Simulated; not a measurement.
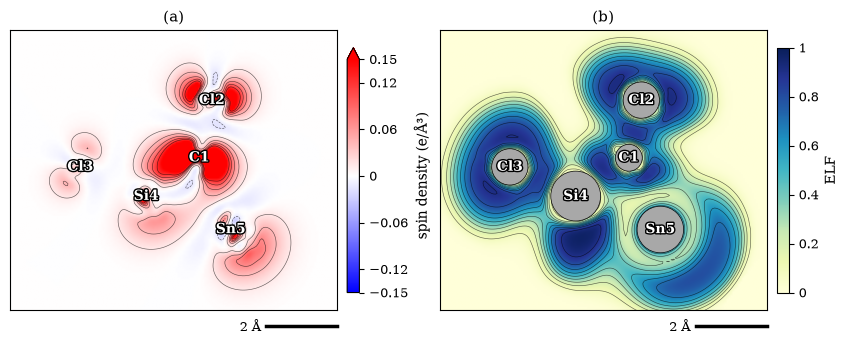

CCl$_{2}$SiSn (SMILES Cl[C]1=[Sn+][Si]1Cl) (charge +1, doublet). (a) spin density (α minus β); (b) ELF on the molecular plane. Grey discs cover the atomic cores in the ELF map.

Geometry: B3LYP-D3(BJ)/def2-SVP; core potentials replace the inner electrons of Sn.

Method: isolated molecule in a Gaussian basis; Kohn-Sham density functional theory, functional PBE0.

The calculation's input:

```
crystal:
  periodic: [false, false, false]
  atoms:
    - {symbol: C, position_ang: [-0.819309, -0.324133, -0.756025]}
    - {symbol: Cl, position_ang: [-1.425643, -0.991354, -2.144461]}
    - {symbol: Cl, position_ang: [0.133439, -2.875840, 1.192618]}
    - {symbol: Si, position_ang: [-0.088677, -0.899600, 0.828393]}
    - {symbol: Sn, position_ang: [-0.408325, 1.573091, 0.275551]}
basis:
  gaussian: {orbitals: def2-TZVPD}
total_charge: 1
magnetization: {spin_polarized: true, initial_magnetization: 1}
hamiltonian: {xc: pbe0}
output: {forces: true, orbitals: {seedname: orbitals}}
```

Launched as:

```sh
dft run input.yaml --threads 2 --pin off --max-ram 4350MiB --events-out events.jsonl --progress --plain --runs-dir runs
```

Question: What does the map show?

Answer: The plane passes through C, Cl, Si and Sn nuclei. C–Cl (1.66 Å): the ELF peaks at about 0.85 between the atoms (a covalent bond). C–Si (1.84 Å): the ELF peaks at about 0.90 between the atoms; a covalent bond. Si–Cl (2.02 Å): the ELF peaks at about 0.85 between the atoms; a polar covalent bond. C–Sn (2.20 Å): the ELF peaks at about 0.80 in the valence shell of C, 0.7 Å from its nucleus, and drops to about 0.15 between the two atoms. Si–Sn (2.55 Å): the ELF is about 0.30 at the midpoint. The ELF also peaks beside Cl3 and Cl2, away from the bonds: non-bonding electrons, paired or unpaired. The unpaired spin (1 electron) lies mostly on C1 (about 0.3), Sn5 (about 0.3), Cl2 (about 0.2) and Si4 (about 0.2), in electrons by Hirshfeld's partition.

The run behind this (5 atoms in its input) needed 35 s on 2 threads of Intel Xeon Platinum 8375C (Ice Lake). The host was shared with other jobs. The program was a development build.
